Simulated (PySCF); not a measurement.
**C5H4N3 (doublet): density, localisation and related maps**

```yaml
atoms:
  - { symbol: N, position_ang: [3.5292, -0.4286, 0.2401] }
  - { symbol: C, position_ang: [2.3802, -0.5197, 0.1687] }
  - { symbol: C, position_ang: [1.0092, -0.6689, 0.0902] }
  - { symbol: C, position_ang: [0.1355, 0.4210, -0.0333] }
  - { symbol: C, position_ang: [0.6922, 1.7244, -0.0911] }
  - { symbol: N, position_ang: [1.1239, 2.7845, -0.1388] }
  - { symbol: C, position_ang: [-1.2473, 0.3478, -0.1010] }
  - { symbol: N, position_ang: [-1.9647, -0.7929, -0.0669] }
  - { symbol: H, position_ang: [0.6322, -1.6811, 0.1297] }
  - { symbol: H, position_ang: [-1.8148, 1.2615, -0.1983] }
  - { symbol: H, position_ang: [-1.5069, -1.6800, 0.0510] }
  - { symbol: H, position_ang: [-2.9674, -0.7686, -0.0763] }
```

Geometry: GFN2-xTB.

Theory: UKS B3LYP, pcH-1 on C H N, non-relativistic, mean-field spin-orbit, GIAO (PySCF).

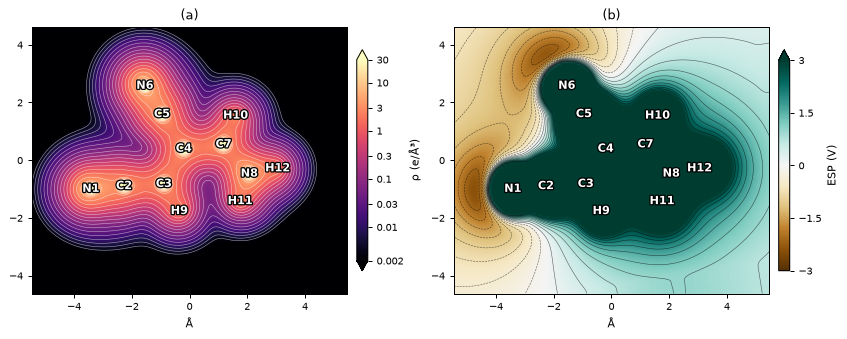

Figure 1. (a) total electron density; (b) electrostatic potential on the molecular plane.

### Read the bonding off the picture.

Atoms in the plane: N, C and H. C–N (1.15 Å): the density is about 3.6 e/Å³ at the midpoint. C–C (1.38 Å): ρ is about 2 e/Å³ halfway. N–H (1.00 Å): the density is about 3 e/Å³ at the midpoint. C–H (1.08 Å): the density is about 2.1 e/Å³ at the midpoint. In this plane, outside the dense part of the molecule, the potential is most negative (−2.4 V) near N1.

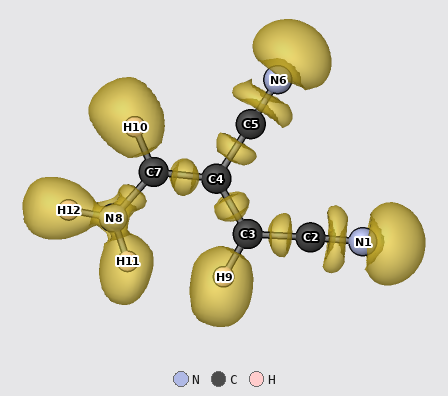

Figure 2. Isosurface of the electron localisation function at 0.8 (yellow), seen across its widest extent. Only the valence region is drawn (cores and ρ < 0.01 e/Å³ removed).

### Identify the bonds, lone pairs and shells in this picture.

The ELF exceeds this value in four regions between bonded C–C atoms (shared pairs), two regions between bonded C–N atoms (shared pairs), two regions around hydrogen nuclei, two lobes on N, pointing away from the bonds (non-bonding electrons) and one joined region spread over several atoms (H, N), in which their bonds and any lone pairs are merged. Along the contacts the grid gives the following. C–N (1.15 Å): the ELF peaks at about 0.85 between the atoms; a short, multiple covalent bond. C–C (1.38 Å): the ELF peaks at about 0.95 between the atoms (a covalent bond).

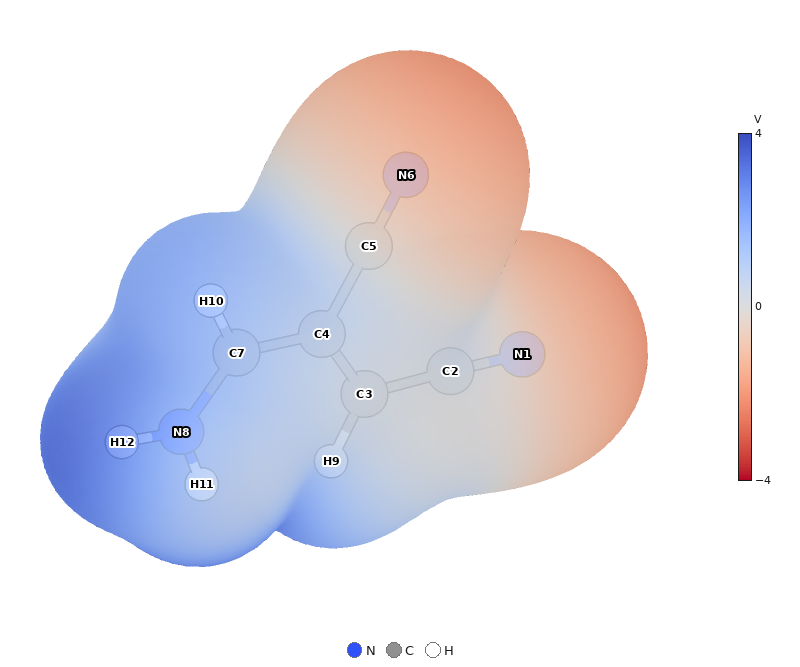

Figure 3. The electrostatic potential painted on the density surface at 0.002 e/bohr³, seen at a tilt; red is negative and blue positive.

### Describe the electrostatic potential map.

The most negative region (about −2.0 V, or −46 kcal/mol for a unit charge) lies over N1, the most positive (about +3.3 V, or +76 kcal/mol for a unit charge) over H11 and H12. N1 is a likely acceptor of a hydrogen bond.

Time and hardware: the PySCF run behind this (12 atoms in its input) took 43 s of wall time on one thread of Arm Neoverse V2, with a peak memory of 0.92 GiB. The host was shared with other jobs.
